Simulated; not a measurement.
# Al(110) / 3 layers Pt(110) / Al(110): resistance against film thickness, part 2 of 2

Aim: what a thin film of another metal adds to the resistance, first Al(110) / 3 layers Pt(110) / Al(110).

unnamed code; plane-wave DFT, PBE, PAW files; ballistic transport by layer matching (Landauer), zero bias; PAW set soft_1.

So far. Step 2 (With 3 layers): The lead's potential steps by 6.3 meV from period to period, small in itself. The program estimates the junction's conductance to 7.7 % from the k-mesh, 0.5 % from the leads' distance from neutral and 2.6 % from their steps. Step 3 (With 5 layers, k-mesh 13×9×1, film layers 5): The conductance of the junction is 5.1e14 S/m², 0.99 % under the 5.2e14 S/m² of the last finished run, within the error estimates, leads' steps apart, of 7.7 and 9 %.

## Step 4: With 6 layers, k-mesh 13×9×1, film layers 6

The stack now holds 6 film layers; the k-mesh follows the cell, and the energies span -0.27 to 0.27 eV.

System of this step: Al(110) / 6 layers Pt(110) / Al(110). The cell holds 18 atoms: 12 Al and 6 Pt. Cell: a = 2.862 Å, b = 4.048 Å, c = 24.983 Å, α = 90.0°, β = 90.0°, γ = 90.0°. It derives from Al and Pt. Regions: lead, 12 atoms (12 Al); films, 6 atoms (6 Pt). The structure is stacked along c, and the current runs across the ab planes.

File input.yaml:

```yaml
crystal:
  lattice:
    - [2.862347037, 0.0, 0.0]
    - [0.0, 4.04797, 0.0]
    - [0.0, 0.0, 24.9829489876]
  atoms:
    - { symbol: Al, position: [0.0, 0.0, 0.0286430061] }
    - { symbol: Al, position: [0.5, 0.5, 0.0859290182] }
    - { symbol: Al, position: [0.0, 0.0, 0.1432150303] }
    - { symbol: Al, position: [0.5, 0.5, 0.2005010424] }
    - { symbol: Al, position: [0.0, 0.0, 0.2577870545] }
    - { symbol: Al, position: [0.5, 0.5, 0.3150730667] }
    - { symbol: Pt, position: [0.0, 0.0, 0.3697633939] }
    - { symbol: Pt, position: [0.5, 0.5, 0.4218580364] }
    - { symbol: Pt, position: [0.0, 0.0, 0.4739526788] }
    - { symbol: Pt, position: [0.5, 0.5, 0.5260473212] }
    - { symbol: Pt, position: [0.0, 0.0, 0.5781419636] }
    - { symbol: Pt, position: [0.5, 0.5, 0.6302366061] }
    - { symbol: Al, position: [0.0, 0.0, 0.6849269333] }
    - { symbol: Al, position: [0.5, 0.5, 0.7422129455] }
    - { symbol: Al, position: [0.0, 0.0, 0.7994989576] }
    - { symbol: Al, position: [0.5, 0.5, 0.8567849697] }
    - { symbol: Al, position: [0.0, 0.0, 0.9140709818] }
    - { symbol: Al, position: [0.5, 0.5, 0.9713569939] }
kpoints:
  mp_grid: { grid: [13, 9, 1] }
hamiltonian:
  xc: pbe
  pseudopotentials: { kind: paw, paw: { folder: soft_1 } }
scf:
  occupations: { method: fermi_dirac, width: 0.1 }
output:
  transmission:
    leads: [[0, 1]]
    kmesh: [26, 18]
    e_range: [-0.27, 0.27]
    de: 0.036
  write_potential: true
  write_density: true
  volumetric_format: npy
```

The run is started by

```bash
dft run input.yaml --threads 4 --pin off --max-ram 8192MiB --backend cpu --events-out ev --progress --plain --runs-dir out
```

Numbers of over 12 decimals in the logs are rounded to 6 here.

Output:

```text
[...]
Crystal: 18 atoms, lattice volume = 289.470 Å³
Basis set: ecut = 420 eV, 5687 PW (Γ)
Bands: 90, of which v1, the nominal top of the filled ones, is band 72 counted from 1 (71 counted from 0)
Symmetry: 8 space group operations
[...]
k-points: 35 of 117
[...]
--- Transmission ---
  basis      : 101 plane waves across, 40 finite elements along
  points     : 140, standing for a mesh of 26 x 18
[...]
filled         : 13.1 meV over the level at which it is neutral
    channels       : 2.160256e0 a spin
[...]
slowest decay  : 0.0179 /Å at (0.5000, 0.3333)
  junction   : crystal 0 to crystal 0, -0.00 to 22.12 Å
    transmission   : 6.918337e-1 a spin
[...]
resistance     : 1.4658e-3 Ω µm² beyond half of each lead's own
[key lines of the parts left out:]
SCF converged after 10 iterations
Free energy (F): -81600.491618 eV
Fermi energy:    12.739559 eV
```

Elapsed: 2.5 min, on 4 threads of Intel Xeon Platinum 8488C (Sapphire Rapids), shared host; peak memory 1.3 GiB.

This step gave:

- free energy: -81600.4916 eV
- energy at zero smearing: -81600.2973 eV
- Fermi energy: 12.74 eV
- step of the lead's potential: 7.6 meV
- ballistic conductance of the lead: 1.46e15 S/m²
- estimated errors of the lead's conductance: 0, 7.1, 0 % (band edges, k-mesh, distance from neutral)
- lead conductance per cell: 2.177 G₀
- conductance of the junction: 4.65e14 S/m²
- junction conductance per cell: 0.6947 G₀
- estimated errors of the junction's conductance: 0.6, 0.3, 9, 5.4, 0.8 % (energy step, band edges, k-mesh, leads' steps, distance from neutral)
- area resistance that the stack adds (contact term taken off, spin by spin): 1.466 fΩ m²

Per spin. The transmission, zone mean by energy, zero at the Fermi level:

| energy (eV) | transmission, zone mean |
| --- | --- |
| -0.270 | 0.620 |
| -0.234 | 0.578 |
| -0.198 | 0.604 |
| -0.162 | 0.622 |
| -0.126 | 0.607 |
| -0.090 | 0.632 |
| -0.054 | 0.666 |
| -0.018 | 0.701 |
| 0.018 | 0.692 |
| 0.054 | 0.712 |
| 0.090 | 0.745 |
| 0.126 | 0.746 |
| 0.162 | 0.756 |
| 0.198 | 0.778 |
| 0.234 | 0.803 |
| 0.270 | 0.815 |

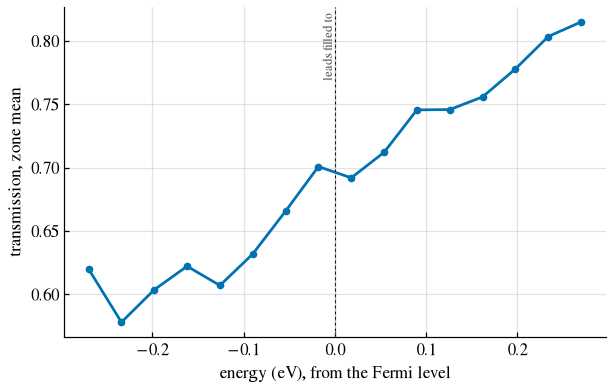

Transmission, zone mean against energy.

The conductance of the junction is 4.6e14 S/m², 9.6 % under the 5.1e14 S/m² of the last finished run, no more than the error estimates, leads' steps apart, of 9 and 9 % together.

## Step 5: With 8 layers, k-mesh 13×9×1, film layers 8

The stack now holds 8 film layers; the k-mesh follows the cell, and the energies span -0.27 to 0.27 eV.

System of this step: Al(110) / 8 layers Pt(110) / Al(110). The cell holds 20 atoms: 12 Al and 8 Pt. Cell: a = 2.862 Å, b = 4.048 Å, c = 27.586 Å, α = 90.0°, β = 90.0°, γ = 90.0°. It derives from Al and Pt. Regions: lead, 12 atoms (12 Al); films, 8 atoms (8 Pt). The structure is stacked along c, and the current runs across the ab planes.

input.yaml, the sections that differ from step 4:

```yaml
crystal:
  lattice:
    - [2.862347037, 0.0, 0.0]
    - [0.0, 4.04797, 0.0]
    - [0.0, 0.0, 27.585904576]
  atoms:
    - { symbol: Al, position: [0.0, 0.0, 0.0259403043] }
    - { symbol: Al, position: [0.5, 0.5, 0.0778209129] }
    - { symbol: Al, position: [0.0, 0.0, 0.1297015215] }
    - { symbol: Al, position: [0.5, 0.5, 0.1815821301] }
    - { symbol: Al, position: [0.0, 0.0, 0.2334627388] }
    - { symbol: Al, position: [0.5, 0.5, 0.2853433474] }
    - { symbol: Pt, position: [0.0, 0.0, 0.3348731952] }
    - { symbol: Pt, position: [0.5, 0.5, 0.3820522823] }
    - { symbol: Pt, position: [0.0, 0.0, 0.4292313694] }
    - { symbol: Pt, position: [0.5, 0.5, 0.4764104565] }
    - { symbol: Pt, position: [0.0, 0.0, 0.5235895435] }
    - { symbol: Pt, position: [0.5, 0.5, 0.5707686306] }
    - { symbol: Pt, position: [0.0, 0.0, 0.6179477177] }
    - { symbol: Pt, position: [0.5, 0.5, 0.6651268048] }
    - { symbol: Al, position: [0.0, 0.0, 0.7146566526] }
    - { symbol: Al, position: [0.5, 0.5, 0.7665372612] }
    - { symbol: Al, position: [0.0, 0.0, 0.8184178699] }
    - { symbol: Al, position: [0.5, 0.5, 0.8702984785] }
    - { symbol: Al, position: [0.0, 0.0, 0.9221790871] }
    - { symbol: Al, position: [0.5, 0.5, 0.9740596957] }
# kpoints, hamiltonian, scf, output: as in step 4
```

Output:

```text
[...]
Crystal: 20 atoms, lattice volume = 319.629 Å³
Basis set: ecut = 420 eV, 6277 PW (Γ)
Bands: 110, of which v1, the nominal top of the filled ones, is band 90 counted from 1 (89 counted from 0)
Symmetry: 8 space group operations
[...]
k-points: 35 of 117
[...]
--- Transmission ---
  basis      : 101 plane waves across, 45 finite elements along
  points     : 140, standing for a mesh of 26 x 18
[...]
filled         : 32.1 meV under the level at which it is neutral
    channels       : 2.202991e0 a spin
[...]
slowest decay  : 0.0196 /Å at (0.3462, 0.5000)
  junction   : crystal 0 to crystal 0, -0.00 to 24.72 Å
    transmission   : 6.149836e-1 a spin
[...]
resistance     : 1.7877e-3 Ω µm² beyond half of each lead's own
[key lines of the parts left out:]
SCF converged after 10 iterations
Free energy (F): -106649.772366 eV
Fermi energy:    13.705243 eV
```

Wall time 3.1 min (4 threads); peak memory 1.5 GiB; 11 min of CPU time.

This step gave:

```yaml
free_energy: -106649.7724 eV
energy_at_zero_smearing: -106649.5264 eV
fermi_energy: 13.71 eV
step_of_the_lead_s_potential: 6.2 meV
ballistic_conductance_of_the_lead: 1.45e15 S/m²
estimated_errors_of_the_lead_s_conductance: 0, 7, 0.4 % (band edges, k-mesh, distance from neutral)
lead_conductance_per_cell: 2.168 G₀
conductance_of_the_junction: 4.04e14 S/m²
junction_conductance_per_cell: 0.6036 G₀
estimated_errors_of_the_junction_s_conductance: 0.3, 0, 11.2, 34, 6.1 % (energy step, band edges, k-mesh, leads' steps, distance from neutral)
area_resistance_that_the_stack_adds_contact_term_taken_off_spin_by_spin: 1.788 fΩ m²
```

Per spin. The transmission, zone mean by energy, zero at the Fermi level:

| energy (eV) | transmission, zone mean |
| --- | --- |
| -0.270 | 0.664 |
| -0.234 | 0.651 |
| -0.198 | 0.604 |
| -0.162 | 0.570 |
| -0.126 | 0.559 |
| -0.090 | 0.554 |
| -0.054 | 0.583 |
| -0.018 | 0.557 |
| 0.018 | 0.615 |
| 0.054 | 0.672 |
| 0.090 | 0.718 |
| 0.126 | 0.774 |
| 0.162 | 0.774 |
| 0.198 | 0.753 |
| 0.234 | 0.765 |
| 0.270 | 0.789 |

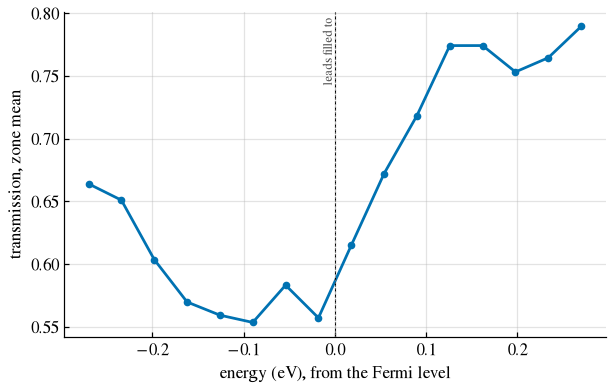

Transmission, zone mean, plotted against energy.

The conductance of the junction is 4.0e14 S/m², 13 % under the 4.6e14 S/m² of the last finished run, no more than the error estimates, leads' steps apart, of 9 and 11 % together. The estimate from the leads' steps, 34 %, is larger still.

## Step 6: With 10 layers, k-mesh 13×9×1, film layers 10

The stack now holds 10 film layers; the k-mesh follows the cell, and the energies span -0.27 to 0.27 eV.

System of this step: Al(110) / 10 layers Pt(110) / Al(110). The cell holds 22 atoms: 12 Al and 10 Pt. Cell: a = 2.862 Å, b = 4.048 Å, c = 30.189 Å, α = 90.0°, β = 90.0°, γ = 90.0°. It derives from Al and Pt. Regions: lead, 12 atoms (12 Al); films, 10 atoms (10 Pt). The structure is stacked along c, and the current runs across the ab planes.

input.yaml, the sections that differ from step 5:

```yaml
crystal:
  lattice:
    - [2.862347037, 0.0, 0.0]
    - [0.0, 4.04797, 0.0]
    - [0.0, 0.0, 30.1888601645]
  atoms:
    - { symbol: Al, position: [0.0, 0.0, 0.0237036693] }
    - { symbol: Al, position: [0.5, 0.5, 0.071111008] }
    - { symbol: Al, position: [0.0, 0.0, 0.1185183467] }
    - { symbol: Al, position: [0.5, 0.5, 0.1659256854] }
    - { symbol: Al, position: [0.0, 0.0, 0.2133330241] }
    - { symbol: Al, position: [0.5, 0.5, 0.2607403628] }
    - { symbol: Pt, position: [0.0, 0.0, 0.3059996289] }
    - { symbol: Pt, position: [0.5, 0.5, 0.3491108225] }
    - { symbol: Pt, position: [0.0, 0.0, 0.3922220161] }
    - { symbol: Pt, position: [0.5, 0.5, 0.4353332096] }
    - { symbol: Pt, position: [0.0, 0.0, 0.4784444032] }
    - { symbol: Pt, position: [0.5, 0.5, 0.5215555968] }
    - { symbol: Pt, position: [0.0, 0.0, 0.5646667904] }
    - { symbol: Pt, position: [0.5, 0.5, 0.6077779839] }
    - { symbol: Pt, position: [0.0, 0.0, 0.6508891775] }
    - { symbol: Pt, position: [0.5, 0.5, 0.6940003711] }
    - { symbol: Al, position: [0.0, 0.0, 0.7392596372] }
    - { symbol: Al, position: [0.5, 0.5, 0.7866669759] }
    - { symbol: Al, position: [0.0, 0.0, 0.8340743146] }
    - { symbol: Al, position: [0.5, 0.5, 0.8814816533] }
    - { symbol: Al, position: [0.0, 0.0, 0.928888992] }
    - { symbol: Al, position: [0.5, 0.5, 0.9762963307] }
# kpoints, hamiltonian, scf, output: as in step 5
```

Output:

```text
[...]
Crystal: 22 atoms, lattice volume = 349.789 Å³
Basis set: ecut = 420 eV, 6857 PW (Γ)
Bands: 130, of which v1, the nominal top of the filled ones, is band 108 counted from 1 (107 counted from 0)
Symmetry: 8 space group operations
[...]
k-points: 35 of 117
[...]
--- Transmission ---
  basis      : 101 plane waves across, 51 finite elements along
  points     : 140, standing for a mesh of 26 x 18
[...]
filled         : 4.5 meV under the level at which it is neutral
    channels       : 2.168803e0 a spin
[...]
slowest decay  : 0.0142 /Å at (0.5000, 0.3333)
  junction   : crystal 0 to crystal 0, -0.00 to 27.33 Å
    transmission   : 6.104088e-1 a spin
[...]
resistance     : 1.7166e-3 Ω µm² beyond half of each lead's own
[key lines of the parts left out:]
SCF converged after 10 iterations
Free energy (F): -131699.154348 eV
Fermi energy:    14.563158 eV
```

It took 3.6 min on 4 threads; peak memory 1.8 GiB; 13 min of CPU time.

This step gave:

* free energy: -131699.1543 eV
* energy at zero smearing: -131698.8716 eV
* Fermi energy: 14.56 eV
* step of the lead's potential: 6 meV
* estimated errors of the lead's conductance: 0, 7, 0 % (band edges, k-mesh, distance from neutral)
* lead conductance per cell: 2.176 G₀
* conductance of the junction: 4.16e14 S/m²
* junction conductance per cell: 0.6221 G₀
* estimated errors of the junction's conductance: 0.4, 0.2, 10.3, 2995, 0.2 % (energy step, band edges, k-mesh, leads' steps, distance from neutral)
* area resistance that the stack adds (contact term taken off, spin by spin): 1.717 fΩ m²

Per spin. Transmission, zone mean against energy, zero at the Fermi level:

| energy (eV) | transmission, zone mean |
| --- | --- |
| -0.270 | 0.636 |
| -0.234 | 0.637 |
| -0.198 | 0.626 |
| -0.162 | 0.581 |
| -0.126 | 0.615 |
| -0.090 | 0.610 |
| -0.054 | 0.633 |
| -0.018 | 0.599 |
| 0.018 | 0.610 |
| 0.054 | 0.664 |
| 0.090 | 0.671 |
| 0.126 | 0.695 |
| 0.162 | 0.756 |
| 0.198 | 0.795 |
| 0.234 | 0.814 |
| 0.270 | 0.840 |

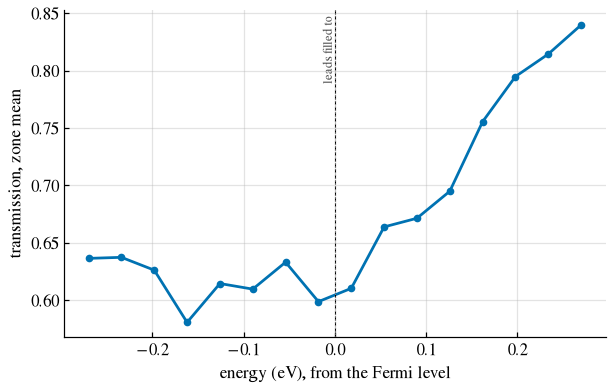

Transmission, zone mean against energy.

The conductance of the junction is 4.2e14 S/m², 3.1 % over the 4.0e14 S/m² of the last finished run, within the error estimates, leads' steps apart, of 11 and 10 %. The estimate from the leads' steps, 2995 %, is larger still.

## Step 7: The ladder

Times are for 4 threads of Intel Xeon Platinum 8488C (Sapphire Rapids), shared host. The runs compared:

| no. | film layers | area resistance that the stack adds (contact term taken off, spin by spin) (fΩ m²) | conductance of the junction (S/m²) | time | memory (GiB) |
| --- | --- | --- | --- | --- | --- |
| 1 | 3 | 1.239 | 5.19e14 | 4.9 min | 1.2 |
| 2 | 5 | 1.258 | 5.14e14 | 2.5 min | 1.2 |
| 3 | 6 | 1.466 | 4.65e14 | 2.5 min | 1.3 |
| 4 | 8 | 1.788 | 4.04e14 | 3.1 min | 1.5 |
| 5 | 10 | 1.717 | 4.16e14 | 3.6 min | 1.8 |

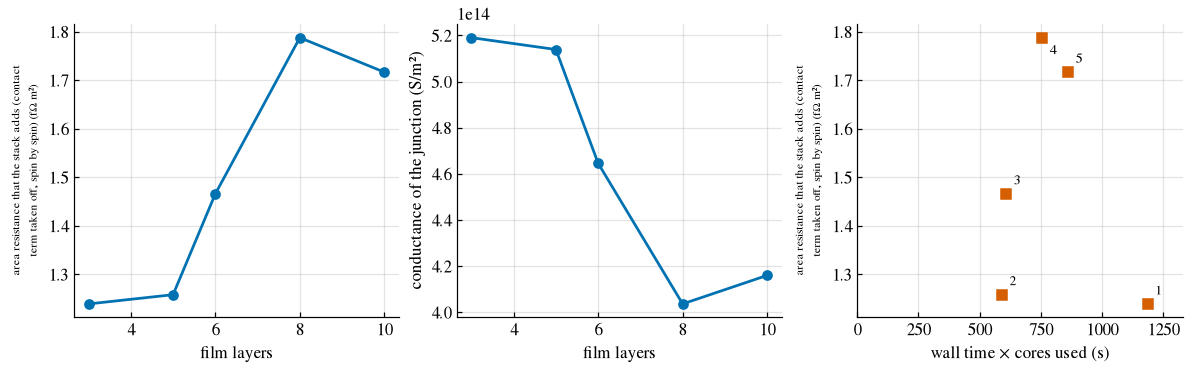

The series as plots; the last panel sets the first result against cost, with the runs numbered as in the table.

## Step 8: With 5 layers

This step: plane-wave DFT, PBE, PAW files; ballistic transport by layer matching (Landauer), zero bias; changed: output.transmission.kmesh = [20, 14]; PAW set soft_1.

System of this step: Al(110) / 5 layers Pt(110) / Al(110). The cell holds 18 atoms: 13 Al and 5 Pt. Cell: a = 2.862 Å, b = 4.048 Å, c = 25.113 Å, α = 90.0°, β = 90.0°, γ = 90.0°. It derives from Al and Pt. Regions: lead, 13 atoms (13 Al); films, 5 atoms (5 Pt). The structure is stacked along c, and the current runs across the ab planes.

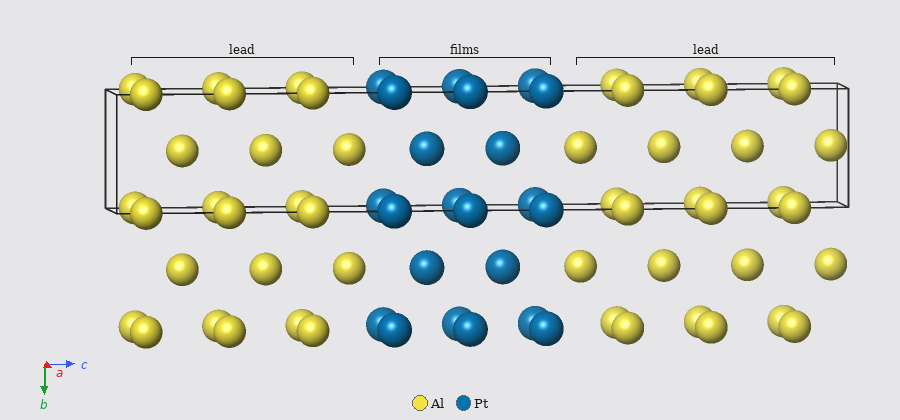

The cell of this step (aluminium yellow, platinum blue). 1×2×1 cells are drawn. Some periodic images of atoms are drawn too.

File input.yaml:

```yaml
crystal:
  lattice:
    - [2.862347037, 0.0, 0.0]
    - [0.0, 4.04797, 0.0]
    - [0.0, 0.0, 25.1126447119]
  atoms:
    - { symbol: Al, position: [0.0, 0.0, 0.0284950776] }
    - { symbol: Al, position: [0.5, 0.5, 0.0854852327] }
    - { symbol: Al, position: [0.0, 0.0, 0.1424753879] }
    - { symbol: Al, position: [0.5, 0.5, 0.199465543] }
    - { symbol: Al, position: [0.0, 0.0, 0.2564556982] }
    - { symbol: Al, position: [0.5, 0.5, 0.3134458534] }
    - { symbol: Pt, position: [0.0, 0.0, 0.3678537292] }
    - { symbol: Pt, position: [0.5, 0.5, 0.4196793258] }
    - { symbol: Pt, position: [0.0, 0.0, 0.4715049224] }
    - { symbol: Pt, position: [0.5, 0.5, 0.523330519] }
    - { symbol: Pt, position: [0.0, 0.0, 0.5751561156] }
    - { symbol: Al, position: [0.5, 0.5, 0.6295639915] }
    - { symbol: Al, position: [0.0, 0.0, 0.6865541466] }
    - { symbol: Al, position: [0.5, 0.5, 0.7435443018] }
    - { symbol: Al, position: [0.0, 0.0, 0.800534457] }
    - { symbol: Al, position: [0.5, 0.5, 0.8575246121] }
    - { symbol: Al, position: [0.0, 0.0, 0.9145147673] }
    - { symbol: Al, position: [0.5, 0.5, 0.9715049224] }
kpoints:
  mp_grid: { grid: [13, 9, 1] }
hamiltonian:
  xc: pbe
  pseudopotentials: { kind: paw, paw: { folder: soft_1 } }
scf:
  occupations: { method: fermi_dirac, width: 0.1 }
output:
  transmission:
    leads: [[0, 1]]
    kmesh: [20, 14]
    e_range: [-0.27, 0.27]
    de: 0.036
  write_potential: true
  write_density: true
  volumetric_format: npy
```

Output:

```text
[...]
Crystal: 18 atoms, lattice volume = 290.973 Å³
Basis set: ecut = 420 eV, 5727 PW (Γ)
Bands: 83, of which v1, the nominal top of the filled ones, is band 65 counted from 1 (64 counted from 0)
Symmetry: 8 space group operations
[...]
k-points: 35 of 117
[...]
SCF iter   1: F=—  HF=-69638.500326 eV  |F-HF|=—  |Δ(HF+E_count)|=         —  Δρ=1.74e-1  dr2=2.11e3  ethr=3.10e-3  ⟨swp⟩=7.3  Hψ=12236  notcnv=0  defer=1
[...]
SCF iter  10: F=-69613.297330 eV  HF=-69613.297330 eV  |F-HF|=1.86e-8  |Δ(HF+E_count)|=   5.11e-8  Δρ=1.27e-6  dr2=1.98e-8  ethr=7.75e-11  ⟨swp⟩=10.0  Hψ=9729  notcnv=0
SCF 1 converged in 10 iterations: F = -69613.297330 eV  dr2 = 1.98e-8
[...]
transmission: 340 of 3344 steps passed
transmission: 674 of 3344 steps passed
[...]
transmission: 3344 of 3344 steps passed
SCF converged after 10 iterations
Free energy (F): -69613.297330 eV
[...]
Internal energy: -69612.924095 eV  (E = F + TS)
E sigma→0 (E₀):  -69613.110713 eV
Entropy (-TS):   -0.373235 eV (-20.735 meV/atom)
Fermi energy:    11.881783 eV
[...]
--- Band table (eV; the first three rows and the last of 35) ---
  k-point 0: bands = [... 61 lower, 11.2430, 11.2658, 11.5985, 11.7864, 11.9775, 12.1320, 12.6431, 12.7090, ... 14 higher]
  k-point 1: bands = [... 61 lower, 11.6033, 11.6876, 11.7470, 11.8538, 11.9961, 12.1845, 12.6849, 13.3149, ... 14 higher]
  k-point 2: bands = [... 61 lower, 11.5470, 11.6876, 11.7304, 11.7340, 12.1655, 12.5327, 13.9482, 14.1499, ... 14 higher]
  k-point 34: bands = [... 61 lower, 10.5102, 10.5193, 10.7941, 11.1003, 11.2902, 11.6250, 11.6718, 11.7229, ... 14 higher]
--- Transmission ---
  basis      : 101 plane waves across, 38 finite elements along
  points     : 88, standing for a mesh of 20 x 14
[...]
filled         : 1.8 meV under the level at which it is neutral
    channels       : 2.125000e0 a spin
[...]
slowest decay  : 0.0253 /Å at (0.5000, 0.3571)
  junction   : crystal 0 to crystal 0, -0.00 to 22.25 Å
    transmission   : 7.851938e-1 a spin
[...]
resistance     : 1.2293e-3 Ω µm² beyond half of each lead's own
```

Wall time 88 s (4 threads); peak memory 1.2 GiB.

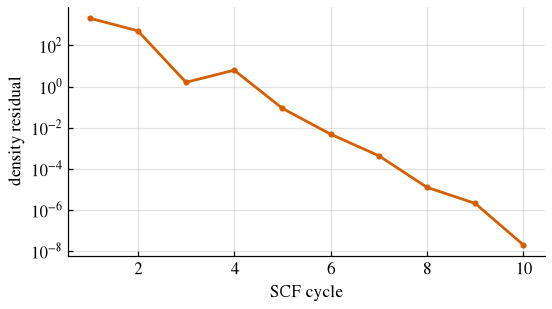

Residual by cycle in this run.

The run finished with changed settings (output.transmission.kmesh = [20, 14]); it serves as a test.

The two runs compared:

| quantity | this run | sound run | difference |
| --- | --- | --- | --- |
| ballistic conductance of the lead (S/m²) | 1.429e15 | 1.454e15 | -2.4e13 |
| lead conductance per cell (G₀) | 2.1376 | 2.1736 | -0.0360 |
| conductance of the junction (S/m²) | 5.184e14 | 5.139e14 | 4.5e12 |
| junction conductance per cell (G₀) | 0.77529 | 0.76850 | 0.00679 |
| area resistance that the stack adds (contact term taken off, spin by spin) (fΩ m²) | 1.2293 | 1.258 | -0.0287 |

## Step 9: Summary of results

| Quantity | Value |
| --- | --- |
| area resistance, 3 layers | 1.24 fΩ m² |
| area resistance, 5 layers | 1.26 fΩ m² |
| area resistance, 6 layers | 1.47 fΩ m² |
| area resistance, 8 layers | 1.79 fΩ m² |
| area resistance, 10 layers | 1.72 fΩ m² |

In words: The stack adds 1.2 fΩ m² with 3 layers and 1.7 fΩ m² with 10. From 5 to 10 layers it grows by 36 %, though no single step exceeds the two runs' error estimates together; nothing scatters inside a perfect film, so this is no ohmic growth. Atoms sit on ideal sites and aren't relaxed. Spin-orbit coupling is left out, which matters for Pt. The program's error estimates for the conductances, leads' steps apart, run from 7.7 to 11 %. The program's estimate of the error from the leads' steps alone runs to 2995 %, although the steps are small; only longer leads would test it. Pt(110) is stretched by 3.2 % in plane to fit Al(110), at its own atomic volume.

[Logs are printed without paths, hosts, clocks, repeated set-up lines and the standing remarks that a program may print on its own settings, such as how far it seeks lower states.]

[Hosts, paths, dates, database ids (printed as entryN), source tags and the programs' standing remarks are cut or masked in the printed files.]
